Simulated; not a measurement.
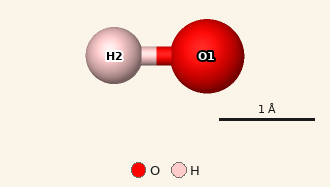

**Figure 1.** The structure (ball-and-stick view, seen at a tilt; atoms are numbered from 1 in the order of the input).

# Single-point calculation of HO

The run: single-point calculation of HO, multiplicity 2. Method and program: HF/def2-TZVPP, UHF.

The geometry was optimised with wB97X-V/def2-SVP.

**Input**
```yaml
crystal:
  periodic: [false, false, false]
  atoms:
    - symbol: O
      position_ang: [-1.344579, -0.105317, -0.372175]
    - symbol: H
      position_ang: [-0.937321, 0.556617, -0.966725]
basis:
  gaussian:
    orbitals: def2-TZVPP
magnetization:
  spin_polarized: true
  initial_magnetization: 1
hamiltonian:
  xc: hf
```

Machine: 1 thread of Arm Neoverse V2, 24 GiB of memory available, shared host.

Launched with:
```bash
dft run molecule.yaml --threads 1 --pin off --max-ram 3480MiB --events-out events.jsonl --progress --plain --runs-dir runs
```

**Log**
```
Functional definition: HF
  name "HF"
  exchange = exact_x
  correlation = 0
241 factors; their error is unknown
mean field evaluation 1: about -2051.8510 eV, gradient 1.2e1 eV
mean field evaluation 2: about -2052.2889 eV, gradient 4.0e0 eV
mean field evaluation 4: about -2052.3485 eV, gradient 2.4e-1 eV
mean field evaluation 8: about -2052.3763 eV, gradient 1.5e-4 eV
mean field evaluation 16: about -2052.3763 eV, gradient 1.3e-5 eV
mean field -2052.37625966 eV, -75.4234363921 hartree, gradient 1.3e-5 eV, S^2 0.756520; 0 other end points of the search recorded, 0 dependent functions left out
reference -2052.37625966 eV, -75.4234363921 hartree; 5, 4 occupied and 40, 41 virtual orbitals, 241 factors
Total energy: -2052.37625966 eV, -75.4234363921 hartree
```

**Summary**

| quantity | value |
| --- | --- |
| outcome | converged |
| total energy | −75.423436 hartree |
| basis functions | 45 |
| ⟨S²⟩ | 0.757 |
| SCF solution under orbital rotations | stable |
| peak memory | 0.085 GiB |

Run time: the run behind this (2 atoms in its input) took 0.08 s of wall time on one thread of Arm Neoverse V2. The machine was shared with other jobs. The program was a development build.
